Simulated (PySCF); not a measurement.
```xyz
18
charge 0, multiplicity 1
Si    2.3068    1.5064   -0.0111
Si    0.5653    0.2115    0.8208
Ge   -1.4683    1.3952    0.9175
C     0.3084   -1.3380   -0.2314
C    -1.0187   -2.0410   -0.2429
C    -0.5784   -1.2714   -1.4418
H     2.0525    2.0107   -1.3639
H     3.5675    0.7630   -0.0684
H     2.5407    2.6757    0.8402
H     0.8346   -0.2740    2.1905
H    -1.9630    1.9516   -0.3898
H    -1.4189    2.6234    1.7801
H    -2.6864    0.6842    1.4417
H     1.1732   -1.9852   -0.3286
H    -1.0311   -3.1199   -0.2972
H    -1.8202   -1.6317    0.3577
H    -0.2893   -1.8157   -2.3291
H    -1.0833   -0.3384   -1.6560
```

Geometry: an end point of a reaction path computed with GFN2-xTB.

Work out the structure from the coordinates.

The molecule is C₃H₁₂GeSi₂. As SMILES it reads `[SiH3][Si@@H]([GeH3])C1CC1`. Among its groups: Si–H bond. Coordination, clear cases only: 2 Si tetrahedral; 1 Ge tetrahedral.

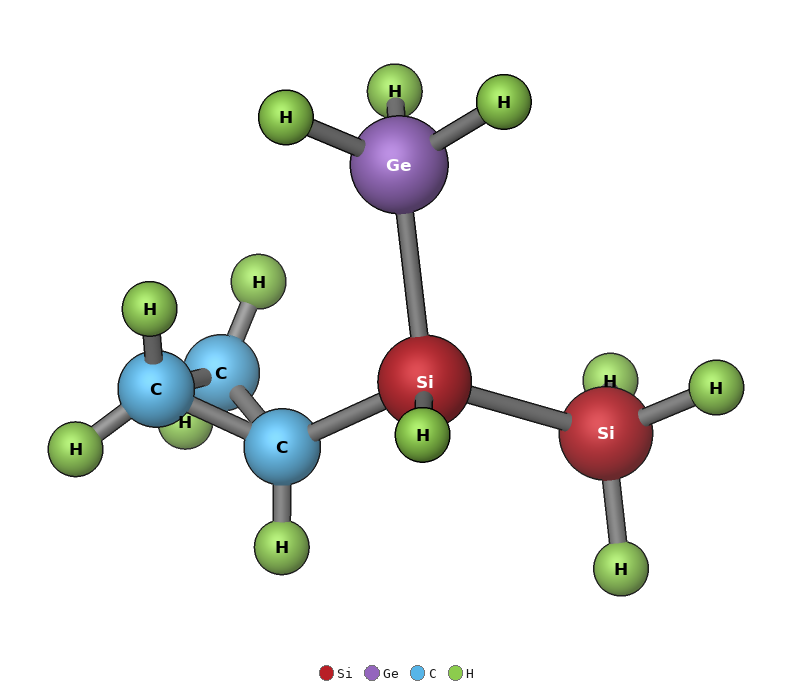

Cost: the PBE0/pcSseg-1 NMR shielding run behind this (18 atoms in its input) took 51 s of wall time on one thread of Arm Neoverse N1, with a peak memory of 0.88 GiB. The host was shared, so the time is rough.
